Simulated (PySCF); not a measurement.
# SrLi: changing the method

Starting from one script, swap the method and compare what comes out for SrLi.

Computed with PySCF 2.14.0. Level: each script names its method and basis.

3 further runs of the same task are left out: 1 for a known fault of the program, 2 that didn't finish.

## 1. The starting structure

SrLi: 2 atoms, charge 0, spin multiplicity 2.

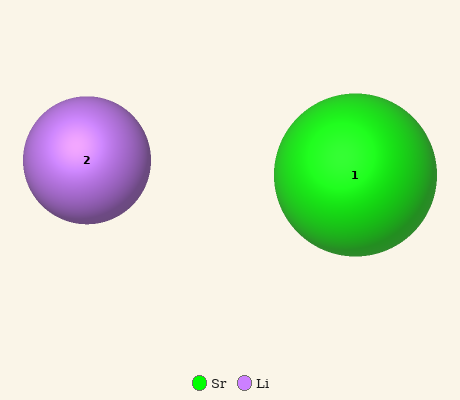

The starting geometry (strontium green, lithium purple); atoms are numbered from 1 in the order of the file.

## 2. The run that the others are compared with

The input, input.py:

```python
from pyscf import gto, dft

mol = gto.M(
    atom='Sr 0 0 0; Li 0 0 3.145',
    basis='x2c-svpall',
    charge=0,
    spin=1,
    verbose=3,
)
mf = dft.UKS(mol, xc='tpssh')
mf = mf.sfx2c1e()
mf.kernel()
g = mf.nuc_grad_method()
g.grid_response = True
g.kernel()
mf.dip_moment()
print('orbital energies (hartree):', [e[max(0, n-3):n+3].round(4) for e, n in zip(mf.mo_energy, mol.nelec)])
```

Started as:

```console
> OMP_NUM_THREADS=1 python input.py
```

The log of the run:

```text
WARN: HOMO -0.0962295728568057 >= LUMO -0.0962295728568159

converged SCF energy = -3186.33814785044  <S^2> = 0.76154932  2S+1 = 2.0115162
--------------- sfX2C1eUKS gradients ---------------
         x                y                z
0 Sr    -0.0000000000     0.0000000000     0.0137502959
1 Li     0.0000000000    -0.0000000000    -0.0137502959
----------------------------------------------
Dipole moment(X, Y, Z, Debye):  0.00000, -0.00000,  0.29345
orbital energies (hartree): [array([-0.8896, -0.1616, -0.1057, -0.0569, -0.0569, -0.0455]), array([-0.8915, -0.8872, -0.1492, -0.0705, -0.0534, -0.0534])]
```

Run time: 13 s. Hardware: 1 thread of Arm Neoverse V1, shared host; peak memory 0.31 GiB.

In short: E(SCF) = -3186.338148 Eh, ⟨S²⟩ = 0.762, μ = 0.29 D, gradient on the second atom -0.0138 Eh/bohr.

The bond length is a typed value, not an optimised one.

## 3. R2scan

Variant 1 changes functional: tpssh → r2scan.

Changes to input.py since step 2:

```diff
@@ -9,3 +9,3 @@
 )
-mf = dft.UKS(mol, xc='tpssh')
+mf = dft.UKS(mol, xc='r2scan')
 mf = mf.sfx2c1e()
```

Started as:

```console
> OMP_NUM_THREADS=1 python input.py
```

The log of the run:

```text
WARN: HOMO -0.0961776226526694 >= LUMO -0.0961776226526965

converged SCF energy = -3186.42447188792  <S^2> = 0.77625516  2S+1 = 2.026085
--------------- sfX2C1eUKS gradients ---------------
         x                y                z
0 Sr     0.0000000000    -0.0000000000     0.0139984170
1 Li    -0.0000000000     0.0000000000    -0.0139984170
----------------------------------------------
Dipole moment(X, Y, Z, Debye): -0.00000,  0.00000,  0.26314
orbital energies (hartree): [array([-0.8758, -0.1519, -0.1005, -0.0633, -0.0633, -0.0549]), array([-0.878 , -0.8742, -0.1421, -0.0626, -0.061 , -0.061 ])]
```

Run time: 13 s. Hardware: 1 thread of Arm Neoverse V1, shared host.

Result: E(SCF) = -3186.424472 Eh, ⟨S²⟩ = 0.776, μ = 0.26 D, gradient on the second atom -0.0140 Eh/bohr.

## 4. Wb97x

Variant 2 changes functional: tpssh → wb97x.

Changes to input.py since step 2:

```diff
@@ -9,3 +9,3 @@
 )
-mf = dft.UKS(mol, xc='tpssh')
+mf = dft.UKS(mol, xc='wb97x')
 mf = mf.sfx2c1e()
```

Started as:

```console
> OMP_NUM_THREADS=1 python input.py
```

The log of the run:

```text
WARN: HOMO -0.0729070541204178 >= LUMO -0.0729070541204315

converged SCF energy = -3186.51846837508  <S^2> = 0.75521052  2S+1 = 2.0052037
--------------- sfX2C1eUKS gradients ---------------
         x                y                z
0 Sr    -0.0000000000     0.0000000000     0.0142777217
1 Li     0.0000000000    -0.0000000000    -0.0142777217
----------------------------------------------
Dipole moment(X, Y, Z, Debye):  0.00000, -0.00000,  2.14895
orbital energies (hartree): [array([-1.0117, -0.2412, -0.1572,  0.0176,  0.0176,  0.0245]), array([-1.0118, -1.0083, -0.2177, -0.0323,  0.0169,  0.0169])]
```

Run time: 21 s. Hardware: 1 thread of Arm Neoverse V1, shared host.

This run: E(SCF) = -3186.518468 Eh, ⟨S²⟩ = 0.755, μ = 2.15 D, gradient on the second atom -0.0143 Eh/bohr.

## 5. Comparison

```
   run  E(SCF) (hartree)  from base (eV)  gap, α spin (eV)  SCF dipole (D)
  base      -3186.338148               0              1.33            0.29
r2scan      -3186.424472  not comparable              1.01            0.26
 wb97x      -3186.518468  not comparable              4.76            2.15
```

Wall time on 1 thread of Arm Neoverse V1, shared host, start-up included: base 13 s; r2scan 13 s; wb97x 21 s.

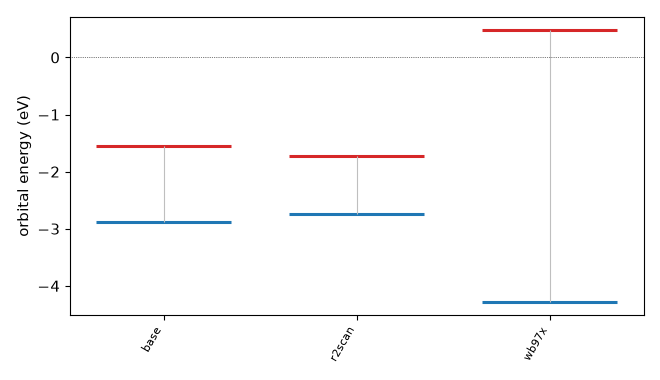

Highest filled (blue) and lowest empty (red) level of each run. Open-shell runs show the α spin alone.

**Reading.** The α-spin gap between the frontier levels is 1.0 eV with r2scan (0 % exact exchange) and 1.3 eV with tpssh (10 %). A lower total energy from another functional means nothing by itself.
